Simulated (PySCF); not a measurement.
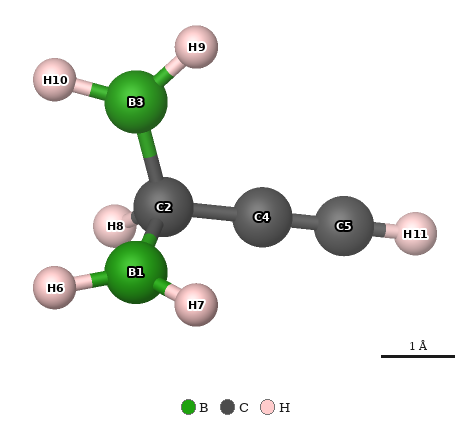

*The structure (ball-and-stick view, seen at a tilt; atoms are numbered from 1 in the order of the input).*

Bond lengths as drawn: B–C 1.57 Å, B–H 1.17 Å, C–C 1.20 to 1.45 Å and C–H 1.05 to 1.10 Å.

## Run report: C3H6B2, NMR shielding calculation

- system: C3H6B2, SMILES BC(B)C#C
- method: GIAO PBE0/pcSseg-1 NMR shielding, non-relativistic, gas phase (PySCF 2.14.0)

The geometry comes from this level: GFN2-xTB. It belongs to a series of runs on one base structure; here: PBE0/pcSseg-1; grid level 3; damp 0.3. Figures and captions count atoms from 1; the log counts them from 0 in places.

The program's output
```
damping 0.30 in the first 6 cycles
final grid: 129296 points
cycle   1  E = -167.2260083175  dE =  4.073e-01  |g| = 3.407e-01  |ddm| = 3.011e+00
cycle   2  E = -167.2542450832  dE = -2.824e-02  |g| = 1.189e-01  |ddm| = 5.982e-01
cycle   3  E = -167.2573956066  dE = -3.151e-03  |g| = 5.768e-02  |ddm| = 2.004e-01
cycle   4  E = -167.2576690994  dE = -2.735e-04  |g| = 5.107e-02  |ddm| = 9.781e-02
cycle   5  E = -167.2574093848  dE =  2.597e-04  |g| = 6.069e-02  |ddm| = 7.419e-02
cycle   6  E = -167.2538185104  dE =  3.591e-03  |g| = 1.343e-01  |ddm| = 1.311e-01
cycle   7  E = -167.2364461357  dE =  1.737e-02  |g| = 2.953e-01  |ddm| = 2.873e-01
cycle   8  E = -167.2583341056  dE = -2.189e-02  |g| = 2.110e-03  |ddm| = 1.985e-01
cycle   9  E = -167.2583348691  dE = -7.635e-07  |g| = 1.180e-03  |ddm| = 3.810e-03
cycle  10  E = -167.2583352432  dE = -3.741e-07  |g| = 1.295e-04  |ddm| = 1.287e-03
cycle  11  E = -167.2583352469  dE = -3.737e-09  |g| = 3.377e-05  |ddm| = 1.280e-04
cycle  12  E = -167.2583352472  dE = -2.876e-10  |g| = 8.335e-06  |ddm| = 4.317e-05
converged SCF energy = -167.2583352472

GIAO shielding tensors (ppm)
atom      isotropic    diamagn.    paramagn.     s11        s22        s33       span
  0 B       10.638     191.429    -180.791    -60.675    -33.096    125.686    186.361
  1 C      120.502     252.885    -132.383     38.318    136.115    187.072    148.755
  2 B       10.667     191.433    -180.766    -60.606    -33.063    125.670    186.277
  3 C       94.152     259.777    -165.625     -6.564     -6.385    295.406    301.970
  4 C      109.456     257.737    -148.280     43.505     51.156    233.708    190.204
  5 H       23.569      29.151      -5.582     16.105     26.940     27.662     11.557
  6 H       23.785      28.845      -5.060     15.822     27.240     28.294     12.472
  7 H       27.008      28.817      -1.809     21.670     28.332     31.021      9.350
  8 H       23.793      28.854      -5.060     15.828     27.245     28.308     12.480
  9 H       23.565      29.150      -5.585     16.107     26.929     27.661     11.553
 10 H       29.649      34.244      -4.596     25.260     25.387     38.299     13.039
```

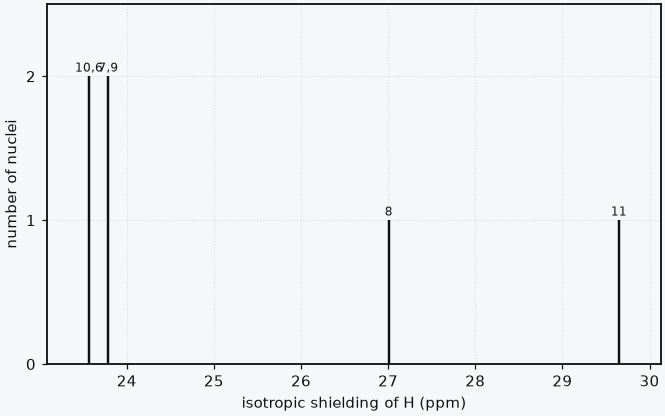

*Isotropic shieldings of the hydrogen nuclei in this fixed geometry, labelled by atom number; shielding grows to the right, so chemical shift grows to the left.*

The least shielded is H10 (23.6 ppm), the most shielded H11 (29.6 ppm).

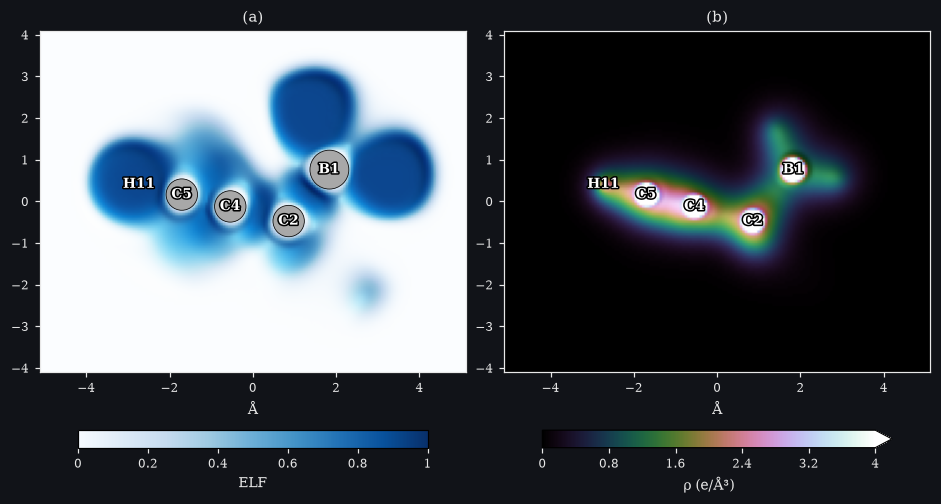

*(a) electron localisation function; (b) total electron density on the plane of atoms B1, C2 and C4. Grey discs, where drawn, cover atomic cores.*

Atoms in the plane: B, C and H. C–B (1.57 Å): ρ at the midpoint is about 1.3 e/Å³; the ELF peaks at about 0.95 between the atoms, which marks localised, shared-pair bonding.

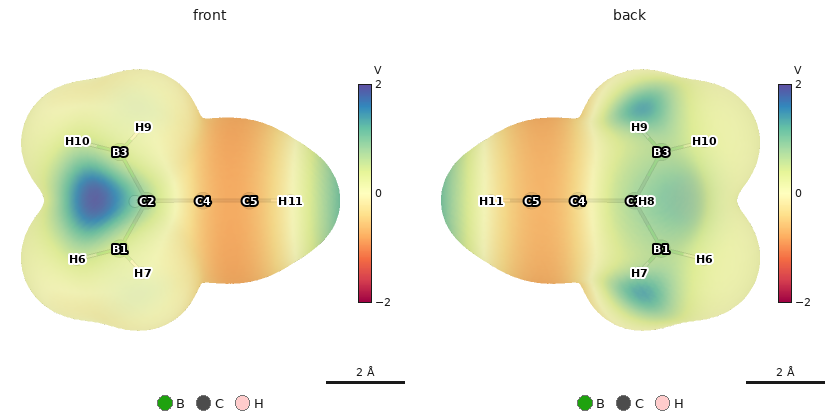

*The molecular electrostatic potential painted on the density surface at 0.001 e/bohr³, seen at a tilt and from behind; the colour scale runs from red (negative) to blue (positive).*

Its dipole moment is 0.70 D.

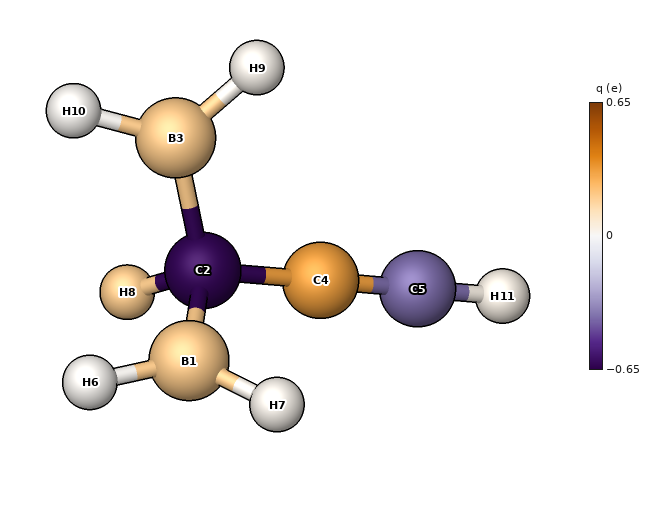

*Mulliken charges, as the colour of each atom (ball-and-stick view, seen at a tilt; atoms are numbered from 1 in the order of the input; Mulliken charges depend strongly on the basis).*

By element: B +0.20, C −0.62 to +0.32 and H +0.01 to +0.19 e.

This output came from the following input.

Input file
```
{"job": {"kind": "nmr", "xc": "PBE0", "basis": "pcSseg-1", "pop": true, "grid": 3, "scf": {"damp": 0.3}}, "charge": 0, "multiplicity": 1}
B     -1.462636    -0.148305     0.505924
C     -0.196731     0.033288    -0.413209
B      0.235090     1.528526    -0.173009
C      0.851767    -0.933312    -0.179901
C      1.720037    -1.737875     0.002030
H     -2.474312     0.347651     0.193811
H     -1.388989    -0.765561     1.495686
H     -0.536723    -0.044247    -1.452497
H      1.178865     1.772267     0.471392
H     -0.402015     2.392185    -0.636829
H      2.481072    -2.441947     0.160638
```

The first line tells a small driver script what to run in PySCF; the rest is the geometry in Å.

Command:
```bash
OMP_NUM_THREADS=1 python <driver script> task.json out
```

Key numbers

- outcome: converged
- total energy: −167.258335 hartree
- HOMO: −7.45 eV
- LUMO: −2.56 eV
- dipole moment: 0.70 D
- isotropic shielding, B: 10.6 ppm
- isotropic shielding, C: 94.2 to 120.5 ppm
- isotropic shielding, H: 23.6 to 29.6 ppm
- hardware: 1 CPU thread, shared host
- wall time: 23 s
- peak memory: 0.56 GiB

Remarks

Settings chosen away from the usual ones: PBE0/pcSseg-1; grid level 3; damp 0.3.

Hardware used: one thread of Intel Xeon Platinum 8259CL. The machine was shared with other jobs.
